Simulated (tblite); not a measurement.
## Molecular dynamics of C3H4O

System: C3H4O (Methylketene), SMILES CC=C=O.
Method: GFN2-xTB Langevin dynamics, gas phase (tblite 0.8.0).

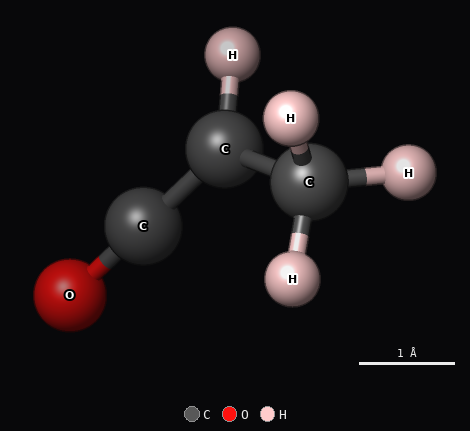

**Figure 1.** The input geometry (ball-and-stick view, seen at a tilt). Bond lengths as drawn: C–C 1.29 to 1.51 Å, C–H 1.08 to 1.09 Å and C–O 1.17 Å.

Key numbers:

| quantity | value |
| --- | --- |
| outcome | finished |
| mean temperature over the second half | 85 K |
| trajectory | 25 frames kept, 12600 fs |
| hardware | 1 CPU thread, shared host |
| wall time | 33 s |
| peak memory | 0.34 GiB |

Input file:
```
{"job": {"dt": 1.5, "steps": 8000, "equilibration": 400, "friction": 0.005, "h_mass": 4.0, "temperature": 100, "xc": "GFN2-xTB", "basis": "xTB", "kind": "md"}, "charge": 0, "multiplicity": 1}
C     -0.945102    -0.186400    -0.116003
C      0.378609     0.489492     0.122058
C      1.522301    -0.107899     0.058111
O      2.556711    -0.642785     0.001441
H     -1.573412    -0.104860     0.770341
H     -0.801618    -1.238040    -0.347235
H     -1.464909     0.287667    -0.947944
H      0.363650     1.540476     0.360971
```

The first line tells a small driver script what to run in tblite; the rest is the geometry in Å.

Command:
```bash
OMP_NUM_THREADS=1 python <driver script> task.json out
```

Output:
```
t/fs     T/K   E - E0/eV
     0.0     73.9    -0.0000
   525.0    125.9     0.0837
  1050.0    159.7     0.0855
  1575.0    143.4     0.0648
  2100.0    129.7     0.0878
  2625.0     83.8     0.0719
  3150.0     51.5     0.0768
  3675.0     99.7     0.0567
  4200.0     91.6     0.0621
  4725.0     91.5     0.0361
  5250.0    155.6     0.0813
  5775.0     63.1     0.1165
  6300.0     96.3     0.0575
  6825.0     45.4     0.0721
  7350.0     74.0     0.0913
  7875.0    101.6     0.1024
  8400.0    110.5     0.0817
  8925.0     97.0     0.1228
  9450.0     94.3     0.1058
  9975.0    109.5     0.0961
 10500.0     92.3     0.0662
 11025.0     60.3     0.0659
 11550.0     55.9     0.0428
 12075.0     69.6     0.0796
 12600.0     99.5     0.1113
```

Trajectory as extended XYZ (Å, eV, eV/Å), 25 frames, from step=0 to step=8400:
```
8
Properties=species:S:1:pos:R:3:forces:R:3 step=0 time_fs=0.0 energy=-339.63959 temperature=73.9
C    -0.9451   -0.1864   -0.1160   -0.0010   0.0000   0.0000
C     0.3786    0.4895    0.1221    0.0010  -0.0020  -0.0010
C     1.5223   -0.1079    0.0581    0.0030   0.0000   0.0000
O     2.5567   -0.6428    0.0014   -0.0030   0.0010   0.0000
H    -1.5734   -0.1049    0.7703   -0.0010   0.0000   0.0000
H    -0.8016   -1.2380   -0.3472    0.0000  -0.0010   0.0000
H    -1.4649    0.2877   -0.9479    0.0000   0.0000   0.0000
H     0.3636    1.5405    0.3610    0.0010   0.0020   0.0010
8
Properties=species:S:1:pos:R:3:forces:R:3 step=350 time_fs=525.0 energy=-339.55592 temperature=125.9
C    -0.8673   -0.4009   -1.3724   -0.8730   0.4590  -0.8410
C    -0.0528    0.0181   -0.2123    0.5820   0.3100   1.2840
C     1.1468   -0.4301    0.0121   -0.1150  -0.5600  -0.2720
O     2.1825   -0.9600    0.1471   -0.3020   0.5060   0.0460
H    -1.8778   -0.6703   -1.0630    0.1080  -0.2340   0.1410
H    -0.4258   -1.1986   -1.9400    0.2350  -0.5160   0.0670
H    -1.0123    0.4040   -2.1007    0.1370   0.2650   0.1410
H    -0.5011    0.6663    0.5529    0.2290  -0.2300  -0.5660
8
Properties=species:S:1:pos:R:3:forces:R:3 step=700 time_fs=1050.0 energy=-339.55410 temperature=159.7
C    -0.9062   -1.5386   -0.5892   -0.7540  -0.8750  -0.9290
C     0.3163   -0.8288   -0.1470    0.6620  -0.5500   0.3740
C     1.4629   -1.3986    0.0398   -0.1270   0.2200  -0.1710
O     2.5310   -1.8454    0.1440    0.2800  -0.2240   0.0980
H    -1.7140   -1.4711    0.1171   -0.3250   0.3960   0.4600
H    -0.8210   -2.6350   -0.7645    0.5700   0.7760   0.0560
H    -1.2435   -1.0896   -1.5313   -0.0750  -0.1050   0.1080
H     0.2654    0.2000    0.1352   -0.2310   0.3630   0.0040
8
Properties=species:S:1:pos:R:3:forces:R:3 step=1050 time_fs=1575.0 energy=-339.57476 temperature=143.4
C    -1.7180   -2.4844   -0.3361   -0.0690   0.5350  -0.4500
C    -0.7106   -1.3399   -0.2981   -1.1930   0.3060  -0.4910
C     0.4269   -1.4776    0.2828   -0.4240  -0.1380  -0.2550
O     1.4380   -1.7332    0.7847    0.8160   0.0150   0.4000
H    -2.6869   -2.1697    0.0587    0.1340   0.1080  -0.1470
H    -1.3614   -3.2743    0.2753    0.2960  -0.7730   0.5100
H    -1.8574   -2.8813   -1.3528    0.0630   0.3170   0.2440
H    -1.0651   -0.3960   -0.7152    0.3770  -0.3700   0.1890
8
Properties=species:S:1:pos:R:3:forces:R:3 step=1400 time_fs=2100.0 energy=-339.55177 temperature=129.7
C    -1.2156   -2.7533    0.7645    0.6740  -0.0480  -0.5060
C    -0.9108   -1.2982    0.5766    0.7100   0.8880   0.3780
C    -0.0252   -0.6583    1.3028   -0.8480  -0.4680  -1.1010
O     0.7948   -0.0560    1.8673    0.0310   0.0480   0.2650
H    -1.9937   -2.9386    1.4653   -0.6020   0.0040   0.7330
H    -0.2977   -3.2307    1.1013   -0.1460  -0.2950   0.0370
H    -1.5357   -3.1969   -0.1712    0.1330  -0.0140  -0.1950
H    -1.3758   -0.7564   -0.2445    0.0480  -0.1160   0.3900
8
Properties=species:S:1:pos:R:3:forces:R:3 step=1750 time_fs=2625.0 energy=-339.56771 temperature=83.8
C    -0.7752   -3.2044    2.6480   -0.2860   1.5900   0.0860
C    -0.7644   -1.7994    2.0318    0.5680   0.0520   0.2870
C     0.3063   -1.0770    1.8694   -0.1250   0.0520  -0.3570
O     1.2488   -0.4243    1.6184   -0.5370  -0.4240   0.3140
H    -1.5561   -3.2010    3.4121    0.3190  -0.2100   0.1130
H     0.2011   -3.4531    3.0464   -0.1280  -0.0870   0.0430
H    -1.0721   -3.8627    1.8706   -0.0910  -0.8510  -0.5300
H    -1.7255   -1.3606    1.7822    0.2780  -0.1220   0.0430
8
Properties=species:S:1:pos:R:3:forces:R:3 step=2100 time_fs=3150.0 energy=-339.56274 temperature=51.5
C     0.8954   -3.1904    2.3346   -0.8910   0.4070   0.0800
C     0.0918   -1.9191    2.2134   -0.3760   0.4520  -0.2530
C     0.6757   -0.7834    1.9904   -0.7040  -0.7420   0.4310
O     1.2133    0.2401    1.9158    0.4010   0.6850  -0.2530
H     0.5556   -3.6357    3.2564    0.3630  -0.3970   0.3660
H     1.9492   -2.9756    2.3264    0.2240  -0.1200   0.0810
H     0.6132   -3.8448    1.5281    0.1620  -0.3710  -0.3670
H    -1.0069   -1.9892    2.2535    0.8220   0.0850  -0.0850
8
Properties=species:S:1:pos:R:3:forces:R:3 step=2450 time_fs=3675.0 energy=-339.58288 temperature=99.7
C     1.4110   -3.4039    3.1040   -0.5710   0.2380  -0.1870
C     0.4287   -2.4352    2.4809   -0.3350   0.2400  -0.0170
C     0.7822   -1.4361    1.7305    0.2830   0.2740   0.1930
O     1.1556   -0.4984    1.1328   -0.3280  -0.6150   0.1910
H     1.0453   -3.7615    4.0552   -0.1390   0.1400   0.2970
H     2.3434   -2.8913    3.2434    0.5080  -0.0710   0.0220
H     1.5181   -4.2781    2.4801    0.2650  -0.2030  -0.3090
H    -0.6295   -2.5837    2.6855    0.3180  -0.0040  -0.1870
8
Properties=species:S:1:pos:R:3:forces:R:3 step=2800 time_fs=4200.0 energy=-339.57746 temperature=91.6
C     1.5364   -2.2811    3.6619   -0.5220  -0.6380  -0.3730
C     0.7021   -2.2323    2.3710    0.5670   0.9920  -0.1770
C     0.8907   -1.3280    1.4404   -0.0930  -1.0750   1.3680
O     1.0895   -0.5110    0.6409    0.0340   0.2830  -0.4000
H     0.8844   -2.4011    4.5402    0.0620   0.2940  -0.3570
H     2.1284   -1.3736    3.7568    0.0130  -0.2410   0.0200
H     2.1718   -3.1874    3.6653   -0.0650   0.5640  -0.1750
H    -0.1040   -2.9252    2.2291    0.0050  -0.1790   0.0950
8
Properties=species:S:1:pos:R:3:forces:R:3 step=3150 time_fs=4725.0 energy=-339.60349 temperature=91.5
C     1.2101   -2.1022    3.8930   -0.2030  -0.2060  -0.6240
C     1.1673   -2.1768    2.3669    0.0860   0.0440   0.7250
C     1.1302   -1.1508    1.5827   -0.0690  -0.0210  -0.4560
O     1.0770   -0.2937    0.7894    0.0540  -0.1030   0.3510
H     0.3902   -2.6966    4.3085   -0.0040   0.2700  -0.0780
H     1.1142   -1.0563    4.1748    0.0330  -0.1850   0.2210
H     2.1256   -2.5337    4.3015    0.0640   0.2010  -0.1990
H     1.1493   -3.1497    1.9013    0.0390  -0.0010   0.0610
8
Properties=species:S:1:pos:R:3:forces:R:3 step=3500 time_fs=5250.0 energy=-339.55824 temperature=155.6
C     1.4322   -2.0489    4.3991    0.3310  -1.0340  -0.5960
C     1.3162   -2.0982    2.8756    0.1590   0.0830   1.3900
C     0.7002   -1.2172    2.1800   -1.3200   0.9480  -1.1330
O     0.0427   -0.4991    1.5169    0.7980  -0.4840   0.6520
H     0.8551   -2.8978    4.8326    0.5650   0.5260  -0.2220
H     1.0096   -1.1370    4.7379   -0.3080   0.7080   0.4220
H     2.4960   -2.0990    4.7067   -0.6640  -0.1070  -0.1400
H     1.7789   -2.9010    2.3741    0.4390  -0.6400  -0.3720
8
Properties=species:S:1:pos:R:3:forces:R:3 step=3850 time_fs=5775.0 energy=-339.52304 temperature=63.1
C     2.3092   -2.5857    4.2033    0.1530   0.1250   0.8090
C     2.3063   -2.5209    2.7235    0.3430  -0.4110  -1.4060
C     1.7145   -1.6259    1.9894    0.5910  -0.6190   0.5300
O     1.2138   -0.7867    1.3573   -0.1750   0.1020  -0.1710
H     1.9194   -3.5730    4.4705    0.4250   0.1140   0.3390
H     1.6677   -1.8477    4.6904    0.0930   0.0310  -0.2670
H     3.3518   -2.4107    4.5488   -0.6830  -0.4160   0.0720
H     2.8925   -3.3655    2.2752   -0.7460   1.0740   0.0940
8
Properties=species:S:1:pos:R:3:forces:R:3 step=4200 time_fs=6300.0 energy=-339.58204 temperature=96.3
C     1.7775   -2.4246    4.0630    0.8600   0.2910  -0.8020
C     2.5876   -2.4706    2.7677    0.0500   0.2770   0.1730
C     2.6165   -1.5513    1.8507   -0.3520   0.5470  -0.7400
O     2.5685   -0.7706    0.9651    0.1620  -0.9380   1.1570
H     1.3611   -3.4010    4.2300   -0.3900  -0.1960   0.0700
H     1.0413   -1.6495    3.9542   -0.5010   0.0340   0.1170
H     2.4063   -2.1705    4.9129    0.1680  -0.0190   0.0170
H     3.2730   -3.2962    2.6529    0.0030   0.0030   0.0080
8
Properties=species:S:1:pos:R:3:forces:R:3 step=4550 time_fs=6825.0 energy=-339.56751 temperature=45.4
C     1.4766   -2.8618    3.6002    0.6160   1.0020  -0.5680
C     2.5680   -3.1221    2.5778   -0.6880  -0.7410   0.8510
C     2.8322   -2.3382    1.6087    0.0580   0.6290  -1.0240
O     3.0635   -1.6574    0.6935    0.1830   0.2690  -0.0840
H     0.6614   -3.5442    3.4943   -0.3250  -0.5130   0.0400
H     1.0937   -1.8455    3.4712   -0.0340  -0.1290  -0.1830
H     1.8996   -2.8744    4.5818    0.1500  -0.3830   0.6720
H     3.0629   -4.0765    2.5508    0.0410  -0.1320   0.2970
8
Properties=species:S:1:pos:R:3:forces:R:3 step=4900 time_fs=7350.0 energy=-339.54828 temperature=74.0
C     1.2284   -1.7960    2.6817   -0.0810  -0.8790   0.0760
C     2.0443   -2.7529    1.8484    0.5600   0.0500  -0.1720
C     2.8973   -2.3381    0.9559   -0.3440   0.1000   0.6690
O     3.6667   -1.8859    0.2062   -0.0730  -0.1590  -0.1620
H     0.1806   -2.0485    2.6515   -0.4740   0.0380  -0.5380
H     1.4227   -0.8248    2.3083   -0.1290   0.9870  -0.1060
H     1.4333   -1.8487    3.7420    0.6720  -0.0210   0.2440
H     1.9978   -3.8049    2.0579   -0.1300  -0.1150  -0.0120
8
Properties=species:S:1:pos:R:3:forces:R:3 step=5250 time_fs=7875.0 energy=-339.53719 temperature=101.6
C     0.5753   -0.8041    2.3400    0.6500  -0.5500  -1.2330
C     1.0344   -2.0306    1.5512    0.4360   0.5540   0.2630
C     2.2623   -2.2150    1.1873    1.4760   0.1600  -0.7310
O     3.3693   -2.3149    0.7793   -1.5540   0.0130   0.7060
H    -0.3047   -0.4250    1.8849   -0.8380   0.3600  -0.4970
H     1.3072   -0.0154    2.3554    0.4410   0.0920  -0.1540
H     0.3441   -1.0486    3.3297   -0.2980  -0.5560   1.5280
H     0.3346   -2.7962    1.2894   -0.3140  -0.0730   0.1190
8
Properties=species:S:1:pos:R:3:forces:R:3 step=5600 time_fs=8400.0 energy=-339.55788 temperature=110.5
C    -0.1799   -0.8753    2.3481    1.1590   0.4320  -0.3610
C     0.4452   -1.5022    1.1127   -0.8770   0.4380   0.1620
C     1.5622   -2.1285    1.0292   -0.5250  -0.1310   0.0430
O     2.4997   -2.8013    0.9306    0.8810  -0.2550  -0.0640
H    -0.4481    0.1556    2.0855   -0.3450  -0.3820   0.2530
H     0.5311   -0.8223    3.1726    0.1000  -0.0500  -0.1030
H    -0.9935   -1.4861    2.6791   -0.6910   0.0080   0.0310
H    -0.1771   -1.4066    0.2283    0.2990  -0.0610   0.0390
8
Properties=species:S:1:pos:R:3:forces:R:3 step=5950 time_fs=8925.0 energy=-339.51683 temperature=97.0
C    -1.2397   -1.5055    2.5208    0.3450   0.7390   0.3900
C    -0.2460   -1.7115    1.4066   -1.5330   0.5270  -0.3710
C     0.9306   -2.1090    1.6630    3.3880  -1.0210   0.8220
O     2.0162   -2.4674    1.9860   -1.7820   0.5140  -0.6270
H    -1.2574   -0.4503    2.8264   -0.2730  -0.0500  -0.4050
H    -1.0089   -2.0149    3.4392    0.3880  -0.5720   0.1590
H    -2.1941   -1.8400    2.1905   -0.7920  -0.0090  -0.1890
H    -0.5987   -1.4550    0.4139    0.2600  -0.1290   0.2210
8
Properties=species:S:1:pos:R:3:forces:R:3 step=6300 time_fs=9450.0 energy=-339.53380 temperature=94.3
C    -0.8436   -1.3070    3.0535    0.3780   0.7580   0.3260
C     0.0343   -1.3225    1.8174    0.8820   0.1370   0.7040
C     1.3338   -1.3660    1.8295   -0.7630   0.3180  -0.0280
O     2.4928   -1.3160    1.7648    0.4220  -0.1920   0.0760
H    -1.5345   -0.4550    2.9987    0.1960  -0.1090  -0.0290
H    -0.2806   -1.1987    4.0309   -0.4550  -0.3500  -1.3380
H    -1.4473   -2.1942    3.0395   -0.2070  -0.4890   0.3310
H    -0.3762   -1.2718    0.8285   -0.4530  -0.0750  -0.0420
8
Properties=species:S:1:pos:R:3:forces:R:3 step=6650 time_fs=9975.0 energy=-339.54346 temperature=109.5
C    -0.3229   -1.7473    2.6915   -1.9570  -0.7170  -0.2970
C     0.5575   -1.7946    1.4894    0.2110  -0.1460  -0.4700
C     1.8304   -1.5431    1.5549    0.0810  -0.3660  -0.6870
O     2.9896   -1.3895    1.5028   -0.4560   0.1440   0.2320
H    -1.2412   -1.1345    2.5133    0.7510  -0.2000   0.0200
H     0.1734   -1.3776    3.5559    0.4230   0.2680   0.5160
H    -0.7331   -2.7658    2.9251    0.4870   0.6330  -0.1540
H     0.1180   -2.1297    0.5261    0.4600   0.3850   0.8410
8
Properties=species:S:1:pos:R:3:forces:R:3 step=7000 time_fs=10500.0 energy=-339.57342 temperature=92.3
C     0.4067   -1.8704    1.6692    0.7450   0.3050   0.9180
C     0.9263   -1.1121    0.4826    0.8140   0.2460   0.2980
C     2.1705   -0.7434    0.4177    0.0890   0.1670  -0.1140
O     3.2857   -0.3880    0.3760   -0.5190  -0.1740   0.0300
H    -0.6128   -1.5846    1.9297    0.2170   0.0490  -0.0370
H     1.0973   -1.6990    2.5440   -0.8450  -0.1380  -0.7480
H     0.4401   -2.9215    1.4399   -0.1770  -0.5150   0.0340
H     0.2900   -0.9428   -0.3500   -0.3240   0.0590  -0.3810
8
Properties=species:S:1:pos:R:3:forces:R:3 step=7350 time_fs=11025.0 energy=-339.57364 temperature=60.3
C     0.3304   -1.7789    0.9757    0.0550  -0.0340  -0.2600
C     1.0731   -0.6955    0.2511    0.2810   0.3580  -0.4000
C     2.2661   -0.2654    0.5231    0.5180   0.8730   0.3720
O     3.2699    0.2814    0.8146   -0.9090  -0.8010  -0.3740
H    -0.6796   -1.3995    1.1813    0.2310  -0.4760  -0.1110
H     0.8269   -2.0165    1.9106   -0.0390  -0.0170   0.0650
H     0.3328   -2.6813    0.3405   -0.3820   0.2930   0.3600
H     0.6006   -0.2937   -0.6512    0.2450  -0.1960   0.3480
8
Properties=species:S:1:pos:R:3:forces:R:3 step=7700 time_fs=11550.0 energy=-339.59676 temperature=55.9
C     0.4885   -1.7192    0.9245   -0.3300   0.1840   0.2670
C     1.2498   -0.7945    0.0281    0.7020  -0.0100  -0.5650
C     2.4079   -0.3253    0.3776    0.2130   0.0120   0.0260
O     3.4351    0.1004    0.7432   -0.4650  -0.0450  -0.1570
H    -0.5148   -1.3093    1.0530    0.0180  -0.1230   0.2400
H     0.9891   -1.8350    1.8864   -0.1670   0.1540  -0.0670
H     0.3928   -2.7009    0.4857   -0.0040  -0.2880  -0.2270
H     0.9326   -0.7062   -1.0121    0.0320   0.1160   0.4820
8
Properties=species:S:1:pos:R:3:forces:R:3 step=8050 time_fs=12075.0 energy=-339.55999 temperature=69.6
C     1.2471   -2.2902    1.0966   -1.1350   0.7820  -0.0020
C     1.5917   -1.0902    0.2010    0.4000  -0.4470   1.0110
C     2.4041   -0.1628    0.6081   -0.6970  -1.2550  -0.6250
O     3.2084    0.5894    0.9551    0.5620   0.9300   0.4310
H     0.1259   -2.3472    1.2289    1.0860   0.0820  -0.0850
H     1.7051   -2.1871    2.0859   -0.1020  -0.0380  -0.3520
H     1.5621   -3.2122    0.6294    0.1580  -0.1200  -0.0690
H     1.2298   -1.0909   -0.7985   -0.2720   0.0650  -0.3090
8
Properties=species:S:1:pos:R:3:forces:R:3 step=8400 time_fs=12600.0 energy=-339.52828 temperature=99.5
C     2.5754   -1.7742    0.7321    0.5800  -0.6450   0.9540
C     1.8562   -0.6481    0.0987   -0.1610   1.5250   0.5100
C     1.8559    0.5601    0.5816   -0.0530  -0.8950  -0.3820
O     1.8827    1.6427    0.9980    0.0560   0.5520   0.1720
H     1.8125   -2.4277    1.2185    0.7760   0.1900  -0.2240
H     3.3497   -1.4553    1.5042   -1.0910  -0.3240  -1.0120
H     3.0739   -2.3087   -0.0785    0.0800  -0.2700   0.3530
H     1.1927   -0.8572   -0.7080   -0.1870  -0.1320  -0.3700
```

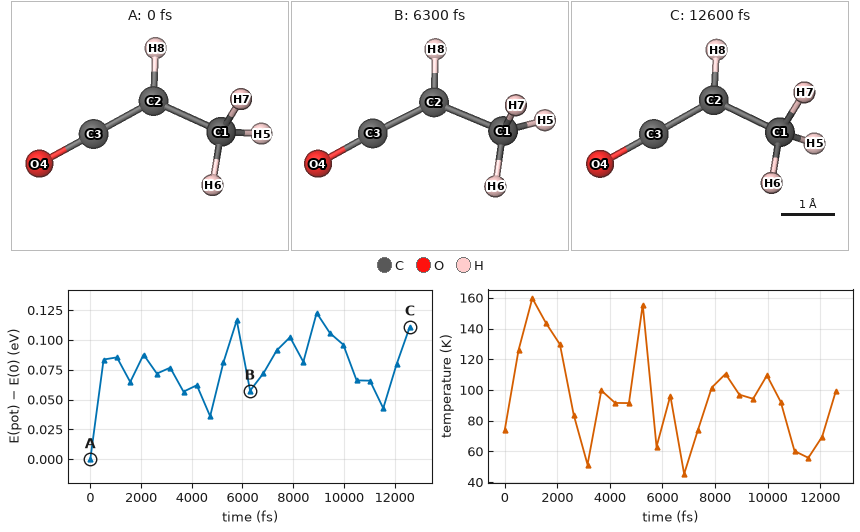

**Figure 2.** Frames of the molecular dynamics (ball-and-stick, seen at a tilt) above the curves, on which the letters mark them. The trajectory kept here has 25 frames over 12600 fs. The temperature starts at 74 K, ranges from 45 to 160 K and averages 85 K over the second half. The potential energy ends 0.111 eV above its first value. After an unweighted best fit of the last frame on the first, the root-mean-square displacement is 0.11 Å.

Hardware: one thread of Arm Neoverse N1. The machine was shared with other jobs.
